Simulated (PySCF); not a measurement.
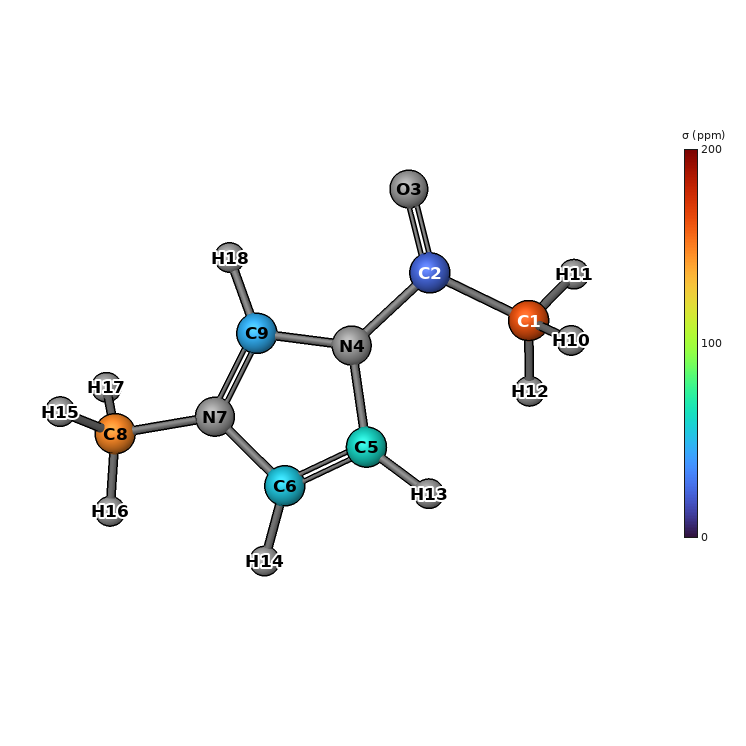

Atoms are coloured by their isotropic NMR shieldings (C only, the others grey). State: charge +1, singlet. Geometry: a frame of a GFN2-xTB molecular-dynamics simulation, not a minimum. Method: GIAO PBE0/pcSseg-1 NMR shielding, non-relativistic, gas phase (PySCF 2.14.0).

Question: Which C atom is the most shielded (lowest chemical shift)?

Answer: C1 (162.3 ppm).

Question: Which C atom is the least shielded (highest chemical shift)?

Answer: C2 (24.8 ppm).

Question: How wide is the range of C shifts?

Answer: 137.5 ppm.

Give the isotropic NMR shieldings of the C atoms atom by atom.

| atom | σ (ppm) |
| --- | --- |
| C1 | 162.3 |
| C2 | 24.8 |
| C5 | 61.2 |
| C6 | 53.9 |
| C8 | 147.1 |
| C9 | 46.1 |

Run time: the PBE0/pcSseg-1 NMR shielding run behind this (18 atoms in its input) took 83 s on one thread (processor not recorded).
